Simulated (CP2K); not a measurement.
# B2H4F2 (SMILES [BH2-]1[F+][BH2-][F+]1): a chain of runs

Wanted: a geometry optimisation (MNDO), then a short trajectory (MNDO) of B2H4F2. 

The results are computed with CP2K 2026.2.

4 further runs of the same task are left out: 2 that didn't finish, 2 set aside as unsound or not needed.

### 1 The molecule

B2H4F2: 8 atoms, total charge 0, spin state singlet. SMILES: `[BH2-]1[F+][BH2-][F+]1`. Geometry: relaxed at PBE0-D4/def2-TZVP. The run starts from this shape.

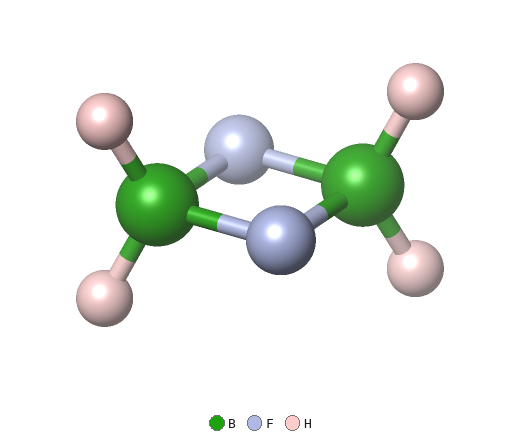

The structure, seen from a chosen angle (boron green, fluorine light blue, hydrogen pink).

### 2 A geometry optimisation at MNDO (run 1)

Contents of molecule.xyz:

```xyz
8

B     -0.488000     0.947300    -0.293800
F      0.637300     0.536000     0.670600
B      0.488000    -0.947200     0.293900
F     -0.636800    -0.535900    -0.671100
H     -0.036000     1.557300    -1.210300
H     -1.440200     1.308400     0.322000
H      1.440200    -1.309100    -0.321600
H      0.035400    -1.556800     1.210300
```

Contents of qs.inp:

```
&GLOBAL
   PROJECT_NAME qs
   RUN_TYPE GEO_OPT
   PRINT_LEVEL LOW
&END GLOBAL

&FORCE_EVAL
   METHOD QS
   &DFT
      CHARGE 0
      MULTIPLICITY 1
      &QS
         METHOD MNDO
         EPS_DEFAULT 1.0E-10
         &SE
            &COULOMB
               CUTOFF [angstrom] 50
               RC_RANGE [angstrom] 0
            &END COULOMB
            &EXCHANGE
               CUTOFF [angstrom] 50
               RC_RANGE [angstrom] 0
            &END EXCHANGE
         &END SE
      &END QS
      &POISSON
         PERIODIC NONE
         POISSON_SOLVER ANALYTIC
      &END POISSON
      &SCF
         SCF_GUESS ATOMIC
         EPS_SCF 1.0E-07
         MAX_SCF 150
         ADDED_MOS 8
         &DIAGONALIZATION
            ALGORITHM STANDARD
         &END DIAGONALIZATION
         &MIXING
            METHOD DIRECT_P_MIXING
            ALPHA 0.4
         &END MIXING
      &END SCF
      ! extra output
      &PRINT
         &MOMENTS
            PERIODIC F
            REFERENCE COM
            MAX_MOMENT 1
         &END MOMENTS
         &MULLIKEN OFF
         &END MULLIKEN
         &HIRSHFELD OFF
         &END HIRSHFELD
      &END PRINT
   &END DFT
   ! structure
   &SUBSYS
      ! vacuum box
      &CELL
         ABC [angstrom] 10.9 11.1 10.4
         PERIODIC NONE
      &END CELL
      &TOPOLOGY
         COORD_FILE_NAME molecule.xyz
         COORD_FILE_FORMAT XYZ
         &CENTER_COORDINATES
         &END CENTER_COORDINATES
      &END TOPOLOGY
   &END SUBSYS
&END FORCE_EVAL

&MOTION
   &GEO_OPT
      OPTIMIZER BFGS
      MAX_ITER 100
      MAX_FORCE 4.5E-04
      RMS_FORCE 3.0E-04
   &END GEO_OPT
   ! extra output
   &PRINT
      &TRAJECTORY
         &EACH
            GEO_OPT 1
         &END EACH
      &END TRAJECTORY
      &FORCES ON
         &EACH
            GEO_OPT 1
         &END EACH
      &END FORCES
      &RESTART OFF
      &END RESTART
      &RESTART_HISTORY OFF
      &END RESTART_HISTORY
   &END PRINT
&END MOTION
```

The run is started by

```console
$ OMP_NUM_THREADS=1 cp2k.psmp -i qs.inp -o qs.out
```

The program printed:

```text
CP2K| version string:                                       CP2K version 2026.2
[...]
 GLOBAL| Method name                                                        CP2K
[...]
 GLOBAL| Run type                                                        GEO_OPT
[...]
                             - Atoms:                                          8
[...]
                             - Spherical basis functions:                     20
[...]
 Number of electrons:                                                         24
[...]
     1 P_Mix/Diag. 0.40E+00    0.0     0.62662646       -37.2004314621 -3.72E+01
[...]
  *** SCF run converged in    15 steps ***
[...]
 ENERGY| Total FORCE_EVAL ( QS ) energy [hartree]            -42.571029446279454
[...]
 OPT| Step number                                                              0
[...]
 OPT| Total energy [hartree]                                      -42.5710294463
[...]
 OPT| Step number                                                              4
[...]
 OPT| Total energy [hartree]                                      -42.5818578816
[...]
 OPT| Step number                                                              5
[...]
 OPT| Total energy [hartree]                                      -42.5818595556
[...]
 ***                    GEOMETRY OPTIMIZATION COMPLETED                      ***
[...]
     2 P_Mix/Diag. 0.40E+00    0.0     0.00000009       -42.5818595556  0.00E+00
  *** SCF run converged in     2 steps ***
  Core-core repulsion energy [eV]:                           1587.12424731085412
  Core Hamiltonian energy [eV]:                             -1894.15356259298187
  Two-electron integral energy [eV]:                        -1703.36402082179870
  Electronic energy [eV]:                                   -2745.83557300388111
  Total energy [eV]:                                        -1158.71132569302699
  Atomic reference energy [eV]:                              1152.06930420676690
  Heat of formation [kcal/mol]:                              -153.16866631992798
[...]
 SE_DIPOLE| Moment [Debye]         -0.00012312      -0.00002311       0.00013108
 SE_DIPOLE| Derivative [a.u.]       0.00000000       0.00000000       0.00000000
 ENERGY| Total FORCE_EVAL ( QS ) energy [hartree]            -42.581859555586249
[...]
```

Run time: 1.1 s. Hardware: 1 thread of Intel Xeon Platinum 8375C at 2.90GHz (Ice Lake), shared host; peak memory 0.18 GiB.

Steps, from the record of the run:

| step | energy from the first frame kept (eV) | largest force (eV/Å) |
| --- | --- | --- |
| 1 | 0.0000 | 1.6500 |
| 2 | -0.0900 | 1.0285 |
| 3 | -0.1141 | 0.1693 |
| 4 | -0.1148 | 0.0322 |
| 5 | -0.1148 | 0.0075 |
| 6 | -0.1148 | 0.0075 |

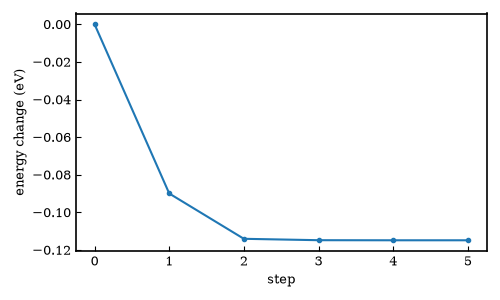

Energy along the run.

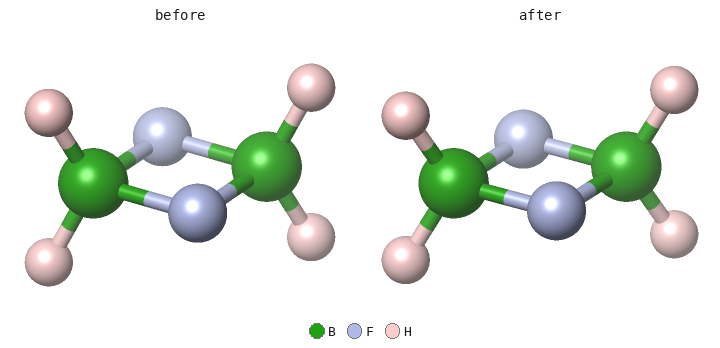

Before and after, at one scale.

After the run. Bond lengths: B1–F2 1.488 Å, F2–B3 1.488 Å, B1–F4 1.488 Å, B3–F4 1.488 Å, B1–H5 1.181 Å, B1–H6 1.181 Å, B3–H7 1.181 Å, B3–H8 1.181 Å. Some angles: B1–F2–B3 95.4°, F2–B1–F4 84.6°, F2–B3–F4 84.6°, B1–F4–B3 95.4°, F2–B1–H5 112.5°, F2–B1–H6 112.5°, F4–B1–H5 112.5°, F4–B1–H6 112.5°, F2–B3–H7 112.5°, F2–B3–H8 112.5°.

### 3 Molecular dynamics at MNDO (NVE dynamics) (run 2)

Contents of molecule.xyz:

```xyz
8

B      4.964283     6.492813     4.907567
F      6.047172     6.052192     5.828548
B      5.935715     4.606691     5.492408
F      4.853125     5.047364     4.571100
H      5.372659     7.136382     4.005538
H      4.016532     6.896197     5.485222
H      6.883474     4.202879     4.915089
H      5.526940     3.963482     6.394528
```

Contents of run.py:

```python
import numpy as np
from ase.io import read
from ase.calculators.cp2k import CP2K
from ase import units
from ase.md.verlet import VelocityVerlet
from ase.md.velocitydistribution import MaxwellBoltzmannDistribution, Stationary, ZeroRotation

atoms = read("molecule.xyz")
atoms.set_cell([10.9, 11.2, 10.4])
atoms.center()
inp = """
&FORCE_EVAL
  METHOD Quickstep
  &DFT
    &QS
      METHOD MNDO
      EPS_DEFAULT 1.0E-10
      &SE
        &COULOMB
          CUTOFF [angstrom] 50
          RC_RANGE [angstrom] 0
        &END COULOMB
        &EXCHANGE
          CUTOFF [angstrom] 50
          RC_RANGE [angstrom] 0
        &END EXCHANGE
      &END SE
    &END QS
    &POISSON
      PERIODIC NONE
      POISSON_SOLVER ANALYTIC
    &END POISSON
    # self-consistent field
    &SCF
      SCF_GUESS ATOMIC
      EPS_SCF 1.0E-07
      MAX_SCF 150
      ADDED_MOS 8
      &DIAGONALIZATION
        ALGORITHM STANDARD
      &END DIAGONALIZATION
      &MIXING
        METHOD DIRECT_P_MIXING
        ALPHA 0.4
      &END MIXING
    &END SCF
    &PRINT
      &MOMENTS
        PERIODIC F
        REFERENCE COM
        MAX_MOMENT 1
      &END MOMENTS
      &MULLIKEN OFF
      &END MULLIKEN
      &HIRSHFELD OFF
      &END HIRSHFELD
    &END PRINT
  &END DFT
  &SUBSYS
  &END SUBSYS
&END FORCE_EVAL
"""
calculator = CP2K(command="cp2k.psmp -s", label="calc", inp=inp, basis_set=None, basis_set_file=None, potential_file=None, pseudo_potential=None, xc=None, cutoff=None, max_scf=None, charge=None, uks=False,
            force_eval_method=None, print_level="LOW", poisson_solver=None, stress_tensor=False)
atoms.calc = calculator
MaxwellBoltzmannDistribution(atoms, temperature_K=800, rng=np.random.default_rng(5451))
Stationary(atoms)
ZeroRotation(atoms)
dyn = VelocityVerlet(atoms, timestep=1 * units.fs, trajectory="md.traj")
def report():
    print(f"{dyn.nsteps:4d} {atoms.get_potential_energy():16.6f} {atoms.get_kinetic_energy():10.6f} {atoms.get_temperature():8.1f}")
dyn.attach(report)
print("step   Epot/eV   Ekin/eV   T/K")
dyn.run(50)
```

The run is started by

```console
$ OMP_NUM_THREADS=1 python run.py
```

The program printed, cut to the lines that bear on the results:

```text
run.py:66: DeprecationWarning: Use thermalize_momenta
  MaxwellBoltzmannDistribution(atoms, temperature_K=800, rng=np.random.default_rng(5451))
step   Epot/eV   Ekin/eV   T/K
   0     -1158.711326   0.744661    720.1
   1     -1158.651940   0.688563    665.9
   2     -1158.521040   0.563644    545.1
   3     -1158.407915   0.453393    438.5
   4     -1158.357115   0.400626    387.4
   5     -1158.340950   0.380953    368.4
   6     -1158.307057   0.345998    334.6
   7     -1158.240633   0.282649    273.3
   8     -1158.189367   0.236018    228.2
   9     -1158.221049   0.267929    259.1
  10     -1158.337578   0.378918    366.4
  11     -1158.457217   0.493416    477.2
  12     -1158.501750   0.538169    520.4
  13     -1158.470362   0.510769    493.9
  14     -1158.419880   0.463247    448.0
  15     -1158.395027   0.437814    423.4
  16     -1158.389488   0.429712    415.6
  17     -1158.366369   0.404986    391.6
  18     -1158.303261   0.343359    332.0
  19     -1158.224855   0.269078    260.2
  20     -1158.192010   0.238238    230.4
  21     -1158.231715   0.274171    265.1
  22     -1158.289193   0.326512    315.8
  23     -1158.290317   0.327423    316.6
  24     -1158.230746   0.272067    263.1
  25     -1158.171226   0.215909    208.8
  26     -1158.161846   0.205855    199.1
[... 11 lines of this table left out ...]
  38     -1158.273385   0.314934    304.6
  39     -1158.300343   0.338904    327.7
  40     -1158.290293   0.327940    317.1
  41     -1158.230148   0.270382    261.5
  42     -1158.162110   0.207455    200.6
  43     -1158.162329   0.209549    202.6
  44     -1158.256394   0.298707    288.9
  45     -1158.373070   0.409633    396.1
  46     -1158.428212   0.465058    449.7
  47     -1158.422668   0.463944    448.7
  48     -1158.418903   0.462485    447.2
  49     -1158.452187   0.494173    477.9
  50     -1158.500684   0.539946    522.2
```

calc.out, cut to the lines that bear on the results:

```text
CP2K| version string:                                       CP2K version 2026.2
[...]
 GLOBAL| Method name                                                        CP2K
[...]
 GLOBAL| Run type                                                   ENERGY_FORCE
[...]
 *** WARNING in qs_kind_types.F:2264 :: Information provided in the input ***
 *** file regarding BASIS for KIND <B> will be ignored!                   ***
 *** WARNING in qs_kind_types.F:2264 :: Information provided in the input ***
 *** file regarding BASIS for KIND <F> will be ignored!                   ***
 *** WARNING in qs_kind_types.F:2264 :: Information provided in the input ***
 *** file regarding BASIS for KIND <H> will be ignored!                   ***
[...]
  *** SCF run converged in    15 steps ***
[...]
     1 P_Mix/Diag. 0.40E+00    0.0     0.00704505       -42.5635894423 -4.26E+01
[...]
     9 DIIS/Diag.  0.76E-07    0.0     0.00000009       -42.5638422072 -3.48E-12
  *** SCF run converged in     9 steps ***
  Core-core repulsion energy [eV]:                           1580.23793244361218
  Core Hamiltonian energy [eV]:                             -1897.10014245883804
  Two-electron integral energy [eV]:                        -1682.71767739017537
  Electronic energy [eV]:                                   -2738.45898115392583
  Total energy [eV]:                                        -1158.22104871031343
  Atomic reference energy [eV]:                              1152.06930420676690
  Heat of formation [kcal/mol]:                              -141.86260961340531
[...]
 SE_DIPOLE| Moment [Debye]          0.17402739      -0.11059490       0.23432550
 SE_DIPOLE| Derivative [a.u.]       0.00000000       0.00000000       0.00000000
 ENERGY| Total FORCE_EVAL ( QS ) energy [hartree]            -42.563842207211124
[...]
 Number of electrons:                                                         24
[...]
```

It took 4.2 s on 1 thread of Intel Xeon Platinum 8375C at 2.90GHz (Ice Lake), shared host; peak memory 0.18 GiB.

Steps, from the record of the run:

| step | potential energy change (eV) | largest force (eV/Å) | temperature (K) |
| --- | --- | --- | --- |
| 0 | 0.0000 | 0.0074 | 720 |
| 3 | 0.3034 | 2.6833 | 438 |
| 6 | 0.4043 | 2.3924 | 335 |
| 9 | 0.4903 | 3.5306 | 259 |
| 12 | 0.2096 | 1.2283 | 520 |
| 15 | 0.3163 | 2.3511 | 423 |
| 18 | 0.4081 | 2.7128 | 332 |
| 21 | 0.4796 | 2.2810 | 265 |
| 24 | 0.4806 | 2.1046 | 263 |
| 27 | 0.5174 | 1.7283 | 227 |
| 30 | 0.5459 | 2.6912 | 202 |
| 33 | 0.3729 | 2.5879 | 363 |
| 36 | 0.4204 | 2.8535 | 323 |
| 39 | 0.4110 | 2.4994 | 328 |
| 42 | 0.5492 | 3.1098 | 201 |
| 45 | 0.3383 | 1.4597 | 396 |
| 48 | 0.2924 | 2.2722 | 447 |
| 50 | 0.2106 | 1.8062 | 522 |

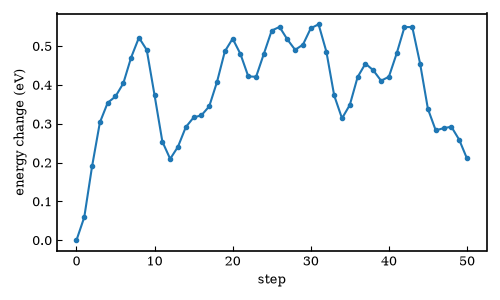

Energy along the run.

### 4 What came out

| quantity | value |
| --- | --- |
| run 1, MNDO: total energy at the end | -42.58186 Eh |
| run 1, MNDO: dipole moment | 0.00 D |
| run 1, MNDO: heat of formation | -153.2 kcal/mol |
| run 2, MNDO: potential energy of the last frame | -42.57412 Eh |

In words: The optimisation (run 1, MNDO) took 5 steps. The run spans only 50 fs, so it is not equilibrated: the temperature averages 316 K over its second half, against 720 K at the start, as kinetic energy flows into the vibrations of a start near a minimum.
